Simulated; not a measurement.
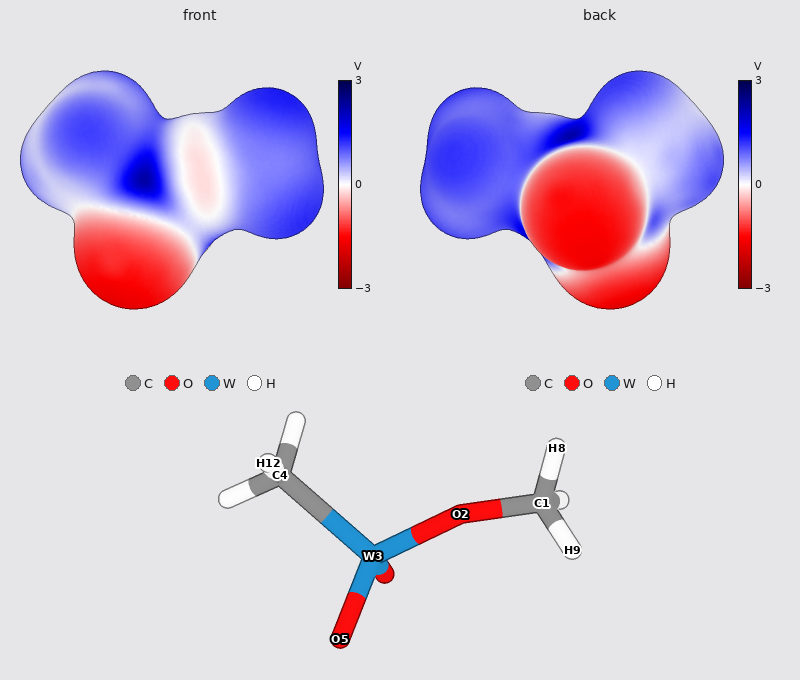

Figure. C2H6O3W (SMILES C[O][W]([CH3])(=[O])=[O]). The electrostatic potential painted on the density surface at 0.002 e/bohr³, seen from the front and from behind; the colour scale runs from red (negative) to blue (positive). The bare structure is drawn below in the same view.

Geometry: PBE0-D4/def2-TZVP; core potentials replace the inner electrons of W.

All numbers below come from RKS PBE0-D4/def2-TZVPP.

The calculation's input:

```
crystal:
  periodic: [false, false, false]
  atoms:
    - {symbol: C, position_ang: [-0.648703, -0.711836, 2.181751]}
    - {symbol: O, position_ang: [0.073254, -0.307688, 1.046003]}
    - {symbol: W, position_ang: [0.155817, 0.898784, -0.361834]}
    - {symbol: C, position_ang: [0.648275, -0.148882, -2.129711]}
    - {symbol: O, position_ang: [1.382429, 2.070596, -0.166336]}
    - {symbol: O, position_ang: [-1.328521, 1.675721, -0.682335]}
    - {symbol: H, position_ang: [-1.709896, -0.473667, 2.074364]}
    - {symbol: H, position_ang: [-0.531785, -1.790875, 2.301294]}
    - {symbol: H, position_ang: [-0.250505, -0.211600, 3.067589]}
    - {symbol: H, position_ang: [0.713017, 0.540888, -2.974110]}
    - {symbol: H, position_ang: [-0.119076, -0.896989, -2.347496]}
    - {symbol: H, position_ang: [1.615695, -0.644444, -2.009179]}
basis:
  gaussian: {orbitals: def2-TZVPP}
hamiltonian: {xc: pbe0, dispersion: d4}
output: {orbitals: {seedname: orbitals}}
```

Command:

```sh
dft run in.yaml --threads 4 --pin off --events-out ev --progress --plain --max-ram 11315MiB
```

### Which sites attract a positive test charge, and which a negative one?

A positive charge is drawn to the negative regions and a negative charge to the positive ones. The most negative region (about −1.6 V) lies over O5, the most positive (about +2.0 V) over W3. O5 is a likely acceptor of a hydrogen bond.

Run time: the PBE0-D4/def2-TZVPP single point behind this (12 atoms in its input) took 1.6 s of wall time on 4 threads of AMD EPYC 9R45. The host was shared, and the program was a development build.
